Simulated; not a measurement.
**Run report: Ba32O31 (charge +2), single-point calculation (part 1 of 2)**

Ba32O31 (defect cell, 63 atoms in the cell, total charge +2), computed with DFT, HSE06, PAW, plane waves (unnamed code).

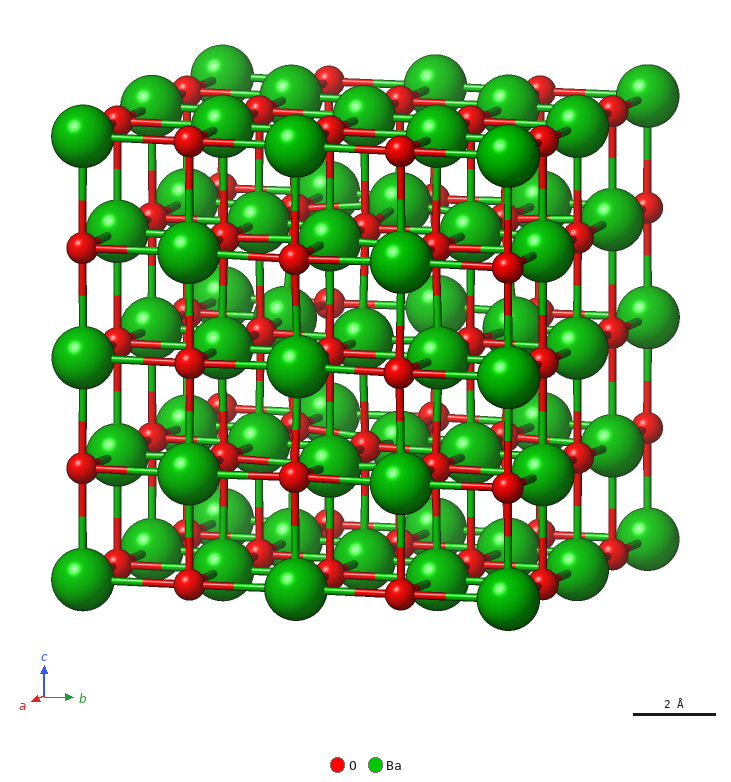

*The structure as given in the input (ball-and-stick view of the cell of the calculation, seen slightly off an axis).*

Near neighbours in the crystal (not all of them lie inside the picture): O has 6 Ba at 2.53 to 2.80 Å; Ba has 6 O at 2.69 to 2.80 Å; Ba has 5 O at 2.53 to 2.71 Å.

Key numbers

- outcome: converged
- electrons treated: 504
- free energy: −208222.6434 eV
- Fermi energy: 9.424 eV
- largest force (length of the vector): 0.032 eV/Å
- hardware: 8 threads of Arm Neoverse-V1, 18 GiB of memory available, shared host
- wall time: 13 min (CPU time 1.7 h)
- peak memory: 7.7 GiB

Remarks

The k-point mesh is coarse for a cell of this size, so the results may not be converged.

The input
```yaml
crystal:
  lattice:
    - [10.980756, 0.000000, 0.000000]
    - [0.000000, 10.980756, 0.000000]
    - [0.000000, 0.000000, 10.980756]
  atoms:
    - { symbol: O, position: [0.250325, 0.000152, 0.000205] }
    - { symbol: O, position: [0.250171, 0.000079, 0.500201] }
    - { symbol: O, position: [0.250309, 0.500239, 0.000138] }
    - { symbol: O, position: [0.750286, 0.000166, 0.000313] }
    - { symbol: O, position: [0.750279, 0.000134, 0.500313] }
    - { symbol: O, position: [0.750261, 0.500154, 0.000342] }
    - { symbol: O, position: [0.750134, 0.500091, 0.500410] }
    - { symbol: O, position: [0.002201, 0.252122, 0.000427] }
    - { symbol: O, position: [0.004688, 0.254689, 0.500466] }
    - { symbol: O, position: [0.002102, 0.748710, 0.000251] }
    - { symbol: O, position: [0.004421, 0.746182, 0.500281] }
    - { symbol: O, position: [0.498786, 0.251893, 0.000426] }
    - { symbol: O, position: [0.496202, 0.254339, 0.500384] }
    - { symbol: O, position: [0.498759, 0.748563, 0.000285] }
    - { symbol: O, position: [0.496018, 0.745876, 0.500268] }
    - { symbol: O, position: [0.001991, 0.000147, 0.251925] }
    - { symbol: O, position: [0.001863, 0.000148, 0.748605] }
    - { symbol: O, position: [0.004498, 0.500196, 0.254601] }
    - { symbol: O, position: [0.004314, 0.500151, 0.746154] }
    - { symbol: O, position: [0.498603, 0.000082, 0.251888] }
    - { symbol: O, position: [0.498478, 0.000043, 0.748417] }
    - { symbol: O, position: [0.496021, 0.500063, 0.254406] }
    - { symbol: O, position: [0.495874, 0.500048, 0.745994] }
    - { symbol: O, position: [0.250326, 0.254173, 0.254910] }
    - { symbol: O, position: [0.250294, 0.254063, 0.746465] }
    - { symbol: O, position: [0.250235, 0.745670, 0.254463] }
    - { symbol: O, position: [0.250210, 0.745649, 0.745963] }
    - { symbol: O, position: [0.750363, 0.251666, 0.252299] }
    - { symbol: O, position: [0.750237, 0.251625, 0.748940] }
    - { symbol: O, position: [0.750237, 0.748279, 0.251968] }
    - { symbol: O, position: [0.750222, 0.748290, 0.748575] }
    - { symbol: Ba, position: [0.997833, 0.000182, 0.000292] }
    - { symbol: Ba, position: [0.994957, 0.000124, 0.500303] }
    - { symbol: Ba, position: [0.994963, 0.500087, 0.000266] }
    - { symbol: Ba, position: [0.980948, 0.500344, 0.500391] }
    - { symbol: Ba, position: [0.502479, 0.000060, 0.000305] }
    - { symbol: Ba, position: [0.505358, 0.000093, 0.500255] }
    - { symbol: Ba, position: [0.505375, 0.500178, 0.000217] }
    - { symbol: Ba, position: [0.519352, 0.499984, 0.500201] }
    - { symbol: Ba, position: [0.250174, 0.244903, 0.000149] }
    - { symbol: Ba, position: [0.250313, 0.230887, 0.500433] }
    - { symbol: Ba, position: [0.250150, 0.755371, 0.000343] }
    - { symbol: Ba, position: [0.250006, 0.769317, 0.500301] }
    - { symbol: Ba, position: [0.750156, 0.247853, 0.000275] }
    - { symbol: Ba, position: [0.750207, 0.244911, 0.500266] }
    - { symbol: Ba, position: [0.750123, 0.752384, 0.000332] }
    - { symbol: Ba, position: [0.750100, 0.755339, 0.500284] }
    - { symbol: Ba, position: [0.250112, 0.000217, 0.245060] }
    - { symbol: Ba, position: [0.250154, 0.000065, 0.755554] }
    - { symbol: Ba, position: [0.250276, 0.500114, 0.230998] }
    - { symbol: Ba, position: [0.250102, 0.500147, 0.769414] }
    - { symbol: Ba, position: [0.750220, 0.000158, 0.248033] }
    - { symbol: Ba, position: [0.750111, 0.000097, 0.752540] }
    - { symbol: Ba, position: [0.750176, 0.500110, 0.245059] }
    - { symbol: Ba, position: [0.750094, 0.500116, 0.755501] }
    - { symbol: Ba, position: [0.000571, 0.250539, 0.250694] }
    - { symbol: Ba, position: [0.000460, 0.250434, 0.749939] }
    - { symbol: Ba, position: [0.000480, 0.749806, 0.250551] }
    - { symbol: Ba, position: [0.000400, 0.749849, 0.750092] }
    - { symbol: Ba, position: [0.499867, 0.250383, 0.250526] }
    - { symbol: Ba, position: [0.499905, 0.250385, 0.750031] }
    - { symbol: Ba, position: [0.499846, 0.749830, 0.250638] }
    - { symbol: Ba, position: [0.499800, 0.749769, 0.749870] }
  symmetry: { detect: false }
kpoints:
  mp_grid: { grid: [1, 1, 1], shift: [0.25, 0.25, 0.25] }
hamiltonian:
  xc: hse06
total_charge: 2
scf:
  occupations: { method: fermi_dirac, width: 0.01 }
output:
  forces: true
  eigenvalues: true
  populations: true
  charged_corrections: { epsilon: 34 }
  eigenstates: { kpoints: [[0.25, 0.25, 0.25]], e_range: [-6.0, 6.0], localisation: true }
```

Run as:
```bash
dft run in.yaml --threads 8 --pin off --max-ram 17100MiB --runs-dir r --events-out ev --progress --plain
```

What the program printed
```
Pseudopotentials: kind: paw
Functional definition: HSE06
  parameter a = 0.25
  parameter omega = 0.11/bohr
  exchange = pbe_x - a*pbe_x_sr(omega) + a*exact_x_sr(omega)
  correlation = pbe_c
Crystal: 63 atoms, lattice volume = 1324.027 Å³
Basis set: ecut = 420 eV, 25725 PW (Γ), exchange–correlation on 150×150×150 points (8 copies of the dense FFT grid, shifted against one another)
Bands: 315, of which v1, the nominal top of the filled ones, is band 252 counted from 1 (251 counted from 0)
Symmetry: 1 space group operations
k-points: 1
Non-local potential: O, projectors of the file, l = 0: 2, l = 1: 2, l = 2: 1
Non-local potential: Ba, projectors of the file, l = 0: 3, l = 1: 2, l = 2: 2, l = 3: 2
PAW form: soft (Blöchl's): semilocal exchange-correlation on the pseudo side does not see the compensation charge
PAW frozen core: O, regenerated for the run's functional, and the local potential with it (the file was generated under x = pbe(κ = 0.804, μ = 0.2195149727645171), c = pbe(β = 0.06672455060314922))
PAW frozen core: Ba, regenerated for the run's functional, and the local potential with it (the file was generated under x = pbe(κ = 0.804, μ = 0.2195149727645171), c = pbe(β = 0.06672455060314922))
PAW one-centre angular grid: O, 110 points (default); XC on 96 Gauss nodes
PAW one-centre angular grid: Ba, 194 points (default); XC on 64 Gauss nodes
Initial density: superposition of atomic densities (neutral atoms scaled as one to the charged cell's electrons: chi_scale 0, normalization atom), corrected by the library's trained network
Initial wavefunctions: pseudopotential atomic-orbital guess
Functional: x = pbe(κ = 0.804, μ = 0.2195149727645171), c = pbe(β = 0.06672455060314922), warm-up for x = pbe(κ = 0.804, μ = 0.2195149727645171) + 0.25 (exact − pbe) at short range (hse, ω = 0.20786987370883472 Å⁻¹), c = pbe(β = 0.06672455060314922); HSE06 as pw.x's `hse` composes it (authors' and Libxc's form: `xc: wpbeh`)
SCF iter   1: F=—  HF=-208076.010792 eV  |F-HF|=—  |Δ(HF+E_count)|=         —  Δρ=8.31e-3  dr2=1.74e0  ethr=1.77e-3  ⟨swp⟩=20.0  Hψ=2166  notcnv=3
preconditioner: auto → none  [insulator: Δε(μ)=2.676 eV  Ē_g=12.039 eV  σ=0.010 eV  W_gap=1.00  n_scr=256 (ndim 8)  ℏωp=21.4 eV  f_vac=0.000  D(μ)=0.00/eV (n_scr^D=0)]
SCF iter   2: F=—  HF=-208075.798110 eV  |F-HF|=—  |Δ(HF+E_count)|=   2.13e-1  Δρ=3.00e-3  dr2=2.21e-1  ethr=3.44e-4  ⟨swp⟩=20.0  Hψ=1041  notcnv=1
SCF iter   3: F=—  HF=-208075.783006 eV  |F-HF|=—  |Δ(HF+E_count)|=   1.51e-2  Δρ=1.05e-3  dr2=3.44e-2  ethr=4.39e-5  ⟨swp⟩=20.0  Hψ=1068  notcnv=1  defer=1
SCF iter   4: F=—  HF=-208075.787075 eV  |F-HF|=—  |Δ(HF+E_count)|=   4.07e-3  Δρ=4.95e-4  dr2=4.39e-3  ethr=6.82e-6  ⟨swp⟩=14.0  Hψ=1109  notcnv=0  defer=17
SCF iter   5: F=—  HF=-208075.791135 eV  |F-HF|=—  |Δ(HF+E_count)|=   4.06e-3  Δρ=2.15e-4  dr2=6.84e-4  ethr=8.72e-7  ⟨swp⟩=8.0  Hψ=1042  notcnv=0  defer=17
SCF iter   6: F=-208075.791406 eV  HF=-208075.791451 eV  |F-HF|=4.57e-5  |Δ(HF+E_count)|=   3.17e-4  Δρ=6.47e-5  dr2=1.19e-4  ethr=1.36e-7  ⟨swp⟩=7.0  Hψ=904  notcnv=0  defer=17
SCF 1 stopped early in 6 iterations: F = -208075.791406 eV  dr2 = 1.19e-4
  greatest PAW one-centre occupation: 0.955 electrons in one spin orbital (limit 2), on the Ba atom at site 50 (counted from 0), in its partial waves of l = 0
Initial density: handed on by an earlier stage of this run
Initial wavefunctions: those handed on with the density
Functional: x = pbe(κ = 0.804, μ = 0.2195149727645171) + 0.25 (exact − pbe) at short range (hse, ω = 0.20786987370883472 Å⁻¹), c = pbe(β = 0.06672455060314922); HSE06 as pw.x's `hse` composes it (authors' and Libxc's form: `xc: wpbeh`)
Exchange kernel: α = 0.2500, screened, ω = 0.2079 Å⁻¹, Wigner–Seitz truncation, v(0) = 947.4280 eV·Å³, q-mesh 1×1×1, nearest image of the exchange supercell L = 10.98 Å, pair-density grid 54×54×54, without the augmentation charges, whose exchange is taken in its separable form (sized by the pseudopotential files, 75×75×75 at the most)
Frozen-core exchange: fock
SCF iter   1: F=—  HF=-208222.925122 eV  |F-HF|=—  |Δ(HF+E_count)|=         —  Δρ=7.98e-3  dr2=1.64e0  ethr=2.37e-7  ⟨swp⟩=20.0  Hψ=2433  notcnv=3
preconditioner: auto → none  [insulator: Δε(μ)=3.477 eV  Ē_g=13.881 eV  σ=0.010 eV  W_gap=1.00  n_scr=256 (ndim 8)  ℏωp=21.4 eV  f_vac=0.009  D(μ)=0.00/eV (n_scr^D=0)]
SCF iter   2: F=—  HF=-208222.521435 eV  |F-HF|=—  |Δ(HF+E_count)|=   4.04e-1  Δρ=5.79e-3  dr2=2.46e-1  ethr=2.37e-7  ⟨swp⟩=12.0  Hψ=2052  notcnv=0  defer=6
SCF iter   3: F=—  HF=-208222.650766 eV  |F-HF|=—  |Δ(HF+E_count)|=   1.29e-1  Δρ=2.07e-3  dr2=4.84e-2  ethr=2.37e-7  ⟨swp⟩=9.0  Hψ=1681  notcnv=0  defer=9
SCF iter   4: F=—  HF=-208222.637076 eV  |F-HF|=—  |Δ(HF+E_count)|=   1.37e-2  Δρ=7.51e-4  dr2=1.06e-2  ethr=2.37e-7  ⟨swp⟩=6.0  Hψ=1184  notcnv=0
SCF iter   5: F=—  HF=-208222.635859 eV  |F-HF|=—  |Δ(HF+E_count)|=   1.22e-3  Δρ=5.53e-4  dr2=6.54e-3  ethr=2.37e-7  ⟨swp⟩=5.0  Hψ=1055  notcnv=0
SCF iter   6: F=—  HF=-208222.651130 eV  |F-HF|=—  |Δ(HF+E_count)|=   1.53e-2  Δρ=8.85e-4  dr2=1.06e-2  ethr=2.37e-7  ⟨swp⟩=8.0  Hψ=1172  notcnv=0  defer=4
SCF iter   7: F=—  HF=-208222.648455 eV  |F-HF|=—  |Δ(HF+E_count)|=   2.68e-3  Δρ=1.03e-4  dr2=1.71e-4  ethr=2.37e-7  ⟨swp⟩=6.0  Hψ=1043  notcnv=0
SCF iter   8: F=—  HF=-208222.648829 eV  |F-HF|=—  |Δ(HF+E_count)|=   3.74e-4  Δρ=1.24e-4  dr2=2.10e-4  ethr=2.44e-8  ⟨swp⟩=9.0  Hψ=913  notcnv=0  defer=6
iter 9 solved again at ethr=1.79e-9 eV; its pass at ethr=2.44e-8 eV (dr2=9.05e-6 eV) is discarded
SCF iter   9: F=-208222.648770 eV  HF=-208222.648787 eV  |F-HF|=1.76e-5  |Δ(HF+E_count)|=   4.20e-5  Δρ=2.80e-5  dr2=1.49e-5  ethr=1.79e-9  ⟨swp⟩=6.0  Hψ=1612  notcnv=0
eigensolver tolerance schedule calibrated: the retry pair's looser diagonalisation under-reported the residual by θ = 0.12 (0.10/decade); ethr = c·dr2/N_el runs at the constant in force after the calibration composes with the one it found (an armed cap, an earlier calibration), c = 9.1e-2
SCF 2 stopped early in 9 iterations: F = -208222.648770 eV  dr2 = 1.49e-5
  Residual-converged pass: ⟨swp⟩=4.0  Hψ=1009  notcnv=0  max |occ|·‖R‖ = 4.7e-6 eV (tolerance 6.7e-6 eV)  dr2=1.52e-5  dr2_onsite=5.58e-7  max |Δocc| = 0.0e0
  greatest PAW one-centre occupation: 0.956 electrons in one spin orbital (limit 2), on the Ba atom at site 50 (counted from 0), in its partial waves of l = 0
hybrid outer 1: dexx = +2.119e-1 eV, tail = 4.34e-4 eV
SCF iter   1: F=—  HF=-208222.643370 eV  |F-HF|=—  |Δ(HF+E_count)|=         —  Δρ=1.94e-5  dr2=7.50e-6  ethr=4.31e-7  ⟨swp⟩=13.0  Hψ=803  notcnv=0
preconditioner: auto → none  [insulator: Δε(μ)=3.194 eV  Ē_g=13.813 eV  σ=0.010 eV  W_gap=1.00  n_scr=256 (ndim 8)  ℏωp=21.4 eV  f_vac=0.013  D(μ)=0.00/eV (n_scr^D=0)]
SCF iter   2: F=—  HF=-208222.643414 eV  |F-HF|=—  |Δ(HF+E_count)|=   4.37e-5  Δρ=2.17e-5  dr2=8.85e-6  ethr=1.01e-9  ⟨swp⟩=6.0  Hψ=1261  notcnv=0
SCF iter   3: F=—  HF=-208222.643412 eV  |F-HF|=—  |Δ(HF+E_count)|=   1.34e-6  Δρ=8.12e-6  dr2=8.47e-7  ethr=1.01e-9  ⟨swp⟩=4.0  Hψ=671  notcnv=0
SCF iter   4: F=—  HF=-208222.643419 eV  |F-HF|=—  |Δ(HF+E_count)|=   6.56e-6  Δρ=7.62e-6  dr2=7.69e-7  ethr=5.71e-11  ⟨swp⟩=9.0  Hψ=1349  notcnv=0  defer=12
SCF iter   5: F=—  HF=-208222.643419 eV  |F-HF|=—  |Δ(HF+E_count)|=   1.18e-7  Δρ=3.07e-6  dr2=1.57e-7  ethr=5.71e-11  ⟨swp⟩=6.0  Hψ=765  notcnv=0  defer=6
SCF iter   6: F=—  HF=-208222.643419 eV  |F-HF|=—  |Δ(HF+E_count)|=   2.71e-8  Δρ=1.70e-6  dr2=5.67e-8  ethr=2.70e-11  ⟨swp⟩=4.0  Hψ=681  notcnv=0  defer=6
SCF iter   7: F=-208222.643419 eV  HF=-208222.643419 eV  |F-HF|=2.47e-9  |Δ(HF+E_count)|=   5.94e-9  Δρ=5.13e-7  dr2=7.82e-9  ethr=8.88e-12  ⟨swp⟩=7.0  Hψ=739  notcnv=0  defer=1
SCF 3 converged in 7 iterations: F = -208222.643419 eV  dr2 = 7.82e-9
  Residual-converged pass: ⟨swp⟩=3.0  Hψ=819  notcnv=0  max |occ|·‖R‖ = 2.2e-6 eV (tolerance 2.5e-6 eV)  dr2=7.69e-9  dr2_onsite=2.34e-10  max |Δocc| = 0.0e0
```
